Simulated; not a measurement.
BH2F2: several calculations on one system

### Relaxation

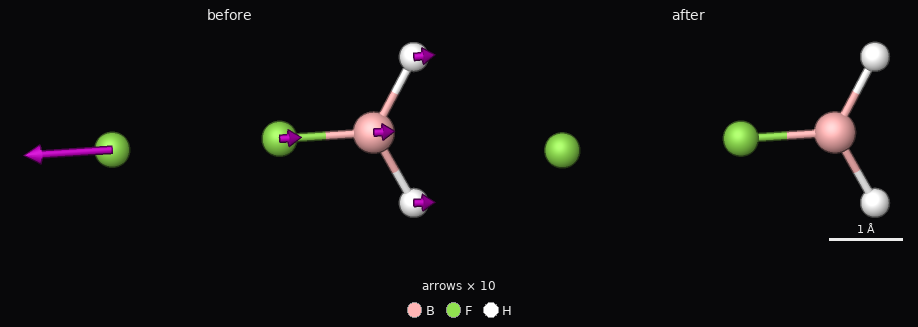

The structure of BH2F2 (multiplicity 2) before (left) and after (right) a relaxation, at one scale. The purple arrows give the displacements, magnified 10 times.

Style: ball-and-stick. Shown at a tilt.

The run was meant to prepare an end point of a later path (reaction) calculation, from a guessed geometry; whether the relaxed structure still is that end point isn't judged here.

Method: UKS PBE0-D4/def2-SVP. Settings: collinear spin; force threshold 0.03 eV/Å; at most 50 steps.

Describe what moved and what it gained.

Answer. The atom that moves furthest after the best rigid fit is an F atom (0.13 Å). Largest moves by element: F 0.13 Å, H 0.03 Å, B 0.03 Å. The energy falls by 0.72 kJ/mol in 3 geometry steps. The largest force component goes from 0.11 to 0.007 eV/Å. Cost: 19 s on 1 thread of Arm Neoverse V2, on a shared host, peak memory 0.12 GiB.

Limits of the set-up: the start holds two separate molecules, 2.3 Å apart at their closest, whose relative position is a soft coordinate.

### Relaxation

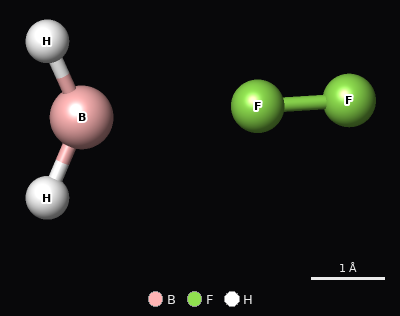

BH2F2 (multiplicity 2), before the relaxation. Style: ball-and-stick. Shown at a tilt.

The run was meant to prepare an end point of a later path (reaction) calculation, from a guessed geometry; whether the relaxed structure still is that end point isn't judged here.

Theory: UKS PBE0-D4/def2-SVP.

Input
```yaml
crystal:
  periodic: [false, false, false]
  atoms:
    - { symbol: B, position_ang: [0.0, 2.2e-05, -0.397552] }
    - { symbol: F, position_ang: [1.3e-05, -0.000227, 2.125068] }
    - { symbol: H, position_ang: [1.10045, 2.5e-05, -0.88696] }
    - { symbol: H, position_ang: [-1.100452, 2.5e-05, -0.886954] }
    - { symbol: F, position_ang: [-1.1e-05, 0.000155, 3.436397] }
magnetization:
  spin_polarized: true
  initial_magnetization: 1
basis:
  gaussian: { orbitals: def2-SVP }
hamiltonian:
  xc: pbe0
  dispersion: d4
relax:
  f_tol: 0.03
  max_steps: 50
output:
  orbitals: {}
```

Run as
```bash
dft run input.yaml --threads 1 --pin off --max-ram 2048MiB --backend cpu --events-out ev --progress --plain --runs-dir out
```

Predict the outcome.

Answer. After 27 accepted moves (30 points after the start) the energy has fallen by 139.3 kcal/mol. Largest force component: 5.1 eV/Å at the start, 0.014 eV/Å at the end. The line search rejected the trial steps at points 7, 20, 23 of the run, counted from 0. The forces were under the threshold at step 11 (counted from 0), but the run went on from there. F2 moves most after the best rigid fit: 1.15 Å. By element the largest moves are F 1.15 Å, H 0.89 Å, B 0.48 Å. Near-neighbour distances that change, for instance: B1–F2 2.523 → 1.320 Å, F2–F5 1.311 → 2.326 Å. New bonds form, among them: B1–F2 (2.52 → 1.32 Å). Bonds break, among them: F2–F5 (1.31 → 2.33 Å). Bond angles that change, for instance: H3–B1–H4 132.0° → 124.8°.

History of the run:

```json
{"step": "0", "E − E(0), kcal/mol": "0.00", "largest force component, eV/Å": "5.1289", "note": ""}
{"step": "1", "E − E(0), kcal/mol": "-5.27", "largest force component, eV/Å": "2.5733", "note": ""}
{"step": "2", "E − E(0), kcal/mol": "-5.66", "largest force component, eV/Å": "2.4127", "note": ""}
{"step": "3", "E − E(0), kcal/mol": "-15.91", "largest force component, eV/Å": "4.3959", "note": ""}
{"step": "4", "E − E(0), kcal/mol": "-46.82", "largest force component, eV/Å": "8.0970", "note": ""}
{"step": "5", "E − E(0), kcal/mol": "-92.37", "largest force component, eV/Å": "7.3706", "note": ""}
{"step": "6", "E − E(0), kcal/mol": "-130.15", "largest force component, eV/Å": "3.6510", "note": ""}
{"step": "7", "E − E(0), kcal/mol": "-126.43", "largest force component, eV/Å": "8.7464", "note": "rejected"}
{"step": "8", "E − E(0), kcal/mol": "-136.90", "largest force component, eV/Å": "1.3377", "note": ""}
{"step": "9", "E − E(0), kcal/mol": "-138.14", "largest force component, eV/Å": "0.1545", "note": ""}
{"step": "10", "E − E(0), kcal/mol": "-138.25", "largest force component, eV/Å": "0.2736", "note": ""}
{"step": "11", "E − E(0), kcal/mol": "-138.32", "largest force component, eV/Å": "0.0229", "note": ""}
{"step": "12", "E − E(0), kcal/mol": "-138.32", "largest force component, eV/Å": "0.0034", "note": ""}
{"step": "13", "E − E(0), kcal/mol": "-138.32", "largest force component, eV/Å": "0.0093", "note": ""}
{"step": "14", "E − E(0), kcal/mol": "-138.32", "largest force component, eV/Å": "0.0012", "note": ""}
{"step": "15", "E − E(0), kcal/mol": "-138.32", "largest force component, eV/Å": "0.0011", "note": ""}
{"step": "16", "E − E(0), kcal/mol": "-138.32", "largest force component, eV/Å": "0.0197", "note": ""}
{"step": "17", "E − E(0), kcal/mol": "-138.32", "largest force component, eV/Å": "0.1156", "note": ""}
{"step": "18", "E − E(0), kcal/mol": "-138.33", "largest force component, eV/Å": "0.0919", "note": ""}
{"step": "19", "E − E(0), kcal/mol": "-138.35", "largest force component, eV/Å": "0.0889", "note": ""}
{"step": "21", "E − E(0), kcal/mol": "-138.37", "largest force component, eV/Å": "0.0884", "note": ""}
{"step": "22", "E − E(0), kcal/mol": "-138.42", "largest force component, eV/Å": "0.1435", "note": ""}
{"step": "23", "E − E(0), kcal/mol": "-138.38", "largest force component, eV/Å": "0.4232", "note": "rejected"}
{"step": "24", "E − E(0), kcal/mol": "-138.53", "largest force component, eV/Å": "0.1008", "note": ""}
{"step": "25", "E − E(0), kcal/mol": "-138.65", "largest force component, eV/Å": "0.0829", "note": ""}
{"step": "26", "E − E(0), kcal/mol": "-138.71", "largest force component, eV/Å": "0.2802", "note": ""}
{"step": "27", "E − E(0), kcal/mol": "-139.07", "largest force component, eV/Å": "0.1593", "note": ""}
{"step": "28", "E − E(0), kcal/mol": "-139.24", "largest force component, eV/Å": "0.3079", "note": ""}
{"step": "29", "E − E(0), kcal/mol": "-139.30", "largest force component, eV/Å": "0.2179", "note": ""}
{"step": "30", "E − E(0), kcal/mol": "-139.33", "largest force component, eV/Å": "0.0139", "note": ""}
```

Final geometry:

```xyz
5

B    -0.1668    0.0064    0.0497
F    -0.7379    0.0445    1.2397
H     1.0389   -0.0095   -0.0014
H    -0.8989   -0.0097   -0.9118
F     0.7647   -0.0317    3.0138
```

The end point in the same view:

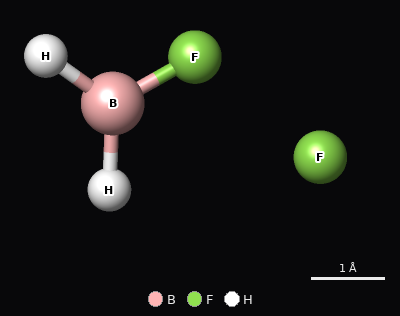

Limits of the set-up: the start holds two separate molecules, 2.5 Å apart at their closest, whose relative position is a soft coordinate.

### Path

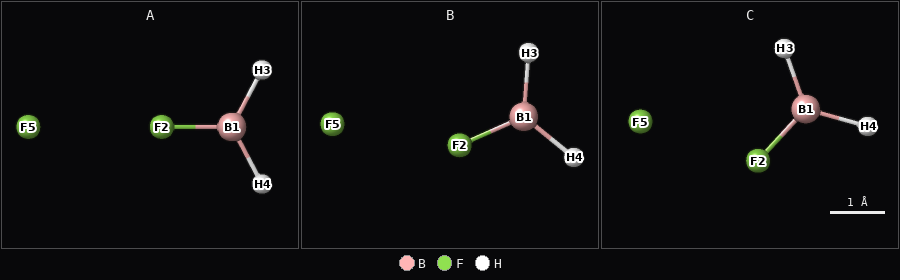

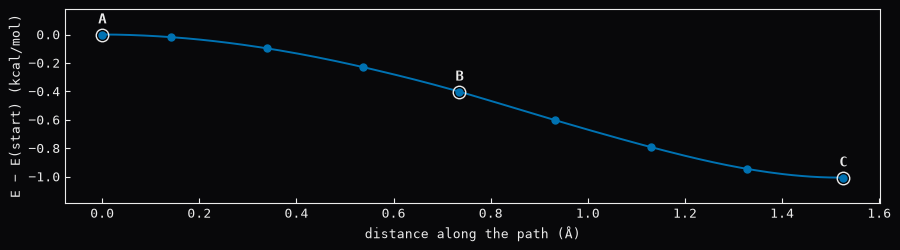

A nudged-elastic-band calculation for BH₂F₂ (multiplicity 2), made up at the start of BH₂F and F. Images are numbered from 0 (start) to 8 (end). Frames A to C are images 0, 4, 8. Style: ball-and-stick. Shown face on.

These are results of an electronic-structure code, UKS PBE0-D4/def2-SVP, not measurements.

Input file:
```yaml
crystal:
  periodic: [false, false, false]
  atoms:
    - { symbol: B, position_ang: [0.0, 0.0, -0.124993] }
    - { symbol: F, position_ang: [0.0, 0.0, 1.193295] }
    - { symbol: H, position_ang: [1.070481, 0.0, -0.685999] }
    - { symbol: H, position_ang: [-1.070481, 0.0, -0.685999] }
    - { symbol: F, position_ang: [0.0, 0.0, 3.693697] }
magnetization:
  spin_polarized: true
  initial_magnetization: 1
basis:
  gaussian: { orbitals: def2-SVP }
hamiltonian:
  xc: pbe0
  dispersion: d4
neb:
  order_check: false
  images: 7
  f_tol: 0.05
  max_iterations: 60
  final_atoms:
    - { symbol: B, position_ang: [-0.12330522, 0.00358565, 0.03971551] }
    - { symbol: F, position_ang: [-0.77453176, 0.04925511, 1.18750926] }
    - { symbol: H, position_ang: [1.08305889, -0.01562324, 0.07151337] }
    - { symbol: H, position_ang: [-0.7878399, -0.01562324, -0.96964076] }
    - { symbol: F, position_ang: [0.60261798, -0.02159428, 3.06090363] }
  initial_path:
    images:
      - { positions_ang: [[0.0, 0.0, -0.124993], [0.0, 0.0, 1.193295], [1.070481, 0.0, -0.685999], [-1.070481, 0.0, -0.685999], [0.0, 0.0, 3.693697]] }
      - { positions_ang: [[0.0, 0.0, -0.0937447], [0.0, 0.0, 1.2874713], [1.06048575, 0.0, -0.6632492], [-1.06048575, 0.0, -0.6632492], [0.0, 0.0, 3.5227728]] }
      - { positions_ang: [[0.0, 0.0, -0.0624964], [0.0, 0.0, 1.3816476], [1.0504905, 0.0, -0.6404994], [-1.0504905, 0.0, -0.6404994], [0.0, 0.0, 3.3518486]] }
      - { positions_ang: [[0.0, 0.0, -0.0312481], [0.0, 0.0, 1.4758239], [1.04049525, 0.0, -0.6177496], [-1.04049525, 0.0, -0.6177496], [0.0, 0.0, 3.1809244]] }
      - { positions_ang: [[0.0, 0.0, 2.0e-07], [0.0, 0.0, 1.5700002], [1.0305, 0.0, -0.5949998], [-1.0305, 0.0, -0.5949998], [0.0, 0.0, 3.0100002]] }
      - { positions_ang: [[-0.0308263, 0.00089641, 0.00992903], [-0.19363294, 0.01231378, 1.47437746], [1.04363972, -0.00390581, -0.42837151], [-0.96983497, -0.00390581, -0.68866004], [0.1506545, -0.00539857, 3.02272606]] }
      - { positions_ang: [[-0.06165261, 0.00179282, 0.01985785], [-0.38726588, 0.02462755, 1.37875473], [1.05677945, -0.00781162, -0.26174322], [-0.90916995, -0.00781162, -0.78232028], [0.30130899, -0.01079714, 3.03545192]] }
      - { positions_ang: [[-0.09247891, 0.00268924, 0.02978668], [-0.58089882, 0.03694133, 1.28313199], [1.06991917, -0.01171743, -0.09511492], [-0.84850492, -0.01171743, -0.87598052], [0.45196349, -0.01619571, 3.04817777]] }
      - { positions_ang: [[-0.12330522, 0.00358565, 0.03971551], [-0.77453176, 0.04925511, 1.18750926], [1.08305889, -0.01562324, 0.07151337], [-0.7878399, -0.01562324, -0.96964076], [0.60261798, -0.02159428, 3.06090363]] }
```

Launched with:
```bash
dft run input.yaml --threads 1 --pin off --max-ram 2048MiB --backend cpu --events-out ev --progress --plain --runs-dir out
```

Read off the barrier and say what moves.

Answer. No bond forms or breaks between the ends. No barrier shows: the energy is highest at the start, and the end lies 1.01 kcal/mol below the start. The band converged in 15 iterations. The largest component of the band force went from 17 to 0.03 eV/Å.

Limits of the set-up: the start holds two separate molecules, 2.5 Å apart at their closest, whose relative position is a soft coordinate.
